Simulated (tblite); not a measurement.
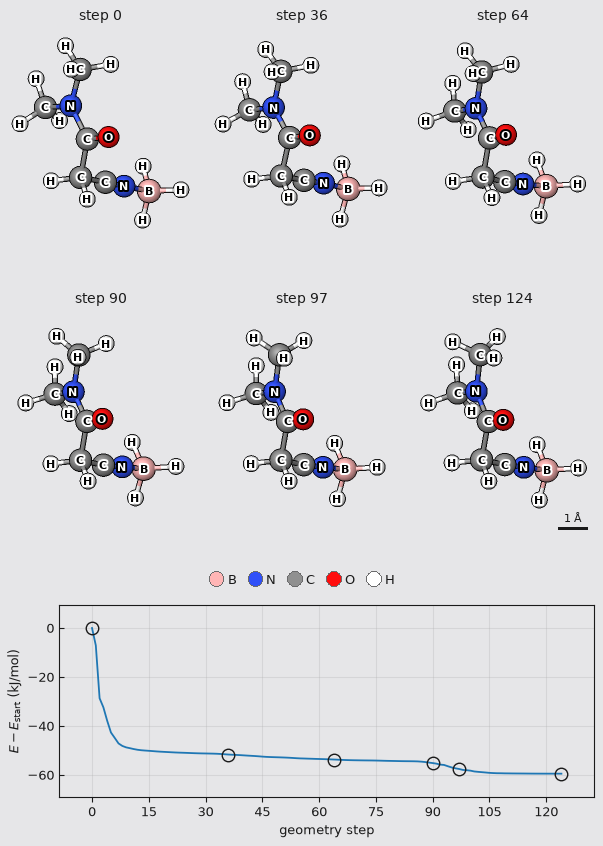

Frames of a relaxation of C$_{5}$H$_{11}$BN$_{2}$O, marked on the history of the run. The picture is a ball-and-stick view, seen from a free direction.

Theory: tblite, GFN2-xTB geometry optimisation, gas phase. 

Q: What happens along the run?

A: Over 124 geometry steps the energy falls by 59.5 kJ/mol. An H atom moves most after the best rigid fit: 0.94 Å. Largest moves by element: H 0.94 Å, C 0.40 Å, O 0.32 Å, B 0.21 Å, N 0.16 Å. Among the contacts that change: C–N 1.438 → 1.345 Å, C–O 1.264 → 1.211 Å, C–C 1.479 → 1.431 Å, B–N 1.501 → 1.464 Å. Bond angles that change, for instance: C–C–N 121.9° → 116.0°, O–C–N 120.1° → 123.9°, N–B–H 108.8° → 105.1°. Among other motions, groups turn about C–N by about 60°. Cost: 0.76 s on 1 thread of INTEL(R) XEON(R) PLATINUM 8581C CPU @ 2.30GHz, on a shared host. From step 0 to 36: an H atom moves most (0.23 Å), energy −51.6 kJ/mol. From step 36 to 64: an H atom moves most (0.40 Å), energy −2.05 kJ/mol. From step 64 to 90: H atoms move most (0.30 Å), energy −1.44 kJ/mol. From step 90 to 97: an H atom moves most (0.24 Å), energy −2.43 kJ/mol. From step 97 to 124: H atoms move most (0.35 Å), energy −1.90 kJ/mol.

Hardware used: one thread of Intel Xeon Platinum 8581C. The machine was shared with other jobs.
